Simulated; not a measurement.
# Band structure of 1T-PbCl₂ 6 layers

1T-PbCl₂ 6 layers, with a = 4.351 Å in the plane. The plot shows bands taken from a PBE calculation by the program (a plane-wave cutoff of 420 eV and 18 × 18 × 1 k-points). Zero is the top of the valence band.

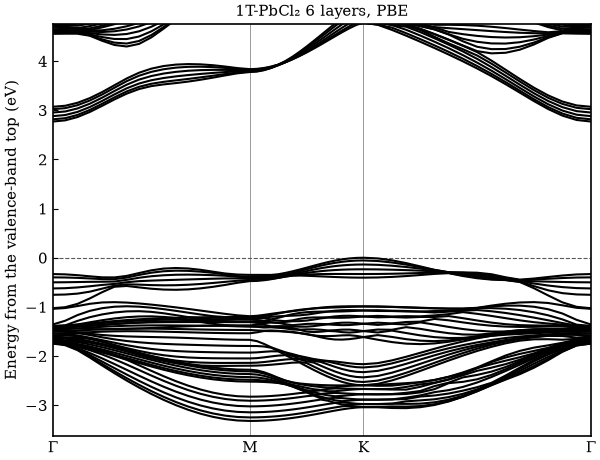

**Where on the path does the valence band peak?** At K.

**Where is the bottom of the conduction band?** At Γ.

**Is the gap on this path direct, and how large is it?** Indirect, 2.77 eV; the smallest vertical gap is 3.10 eV.

PBE as a rule gives too small a gap, so the measured one is probably larger. Spin–orbit coupling is left out.

Run time: 4.2 min on 4 threads of Arm Neoverse V1, shared host (SCF, bands and DOS, PBE-D3(BJ), PbCl2, 18 atoms, k-mesh 18×18×1, cutoff 420 eV).
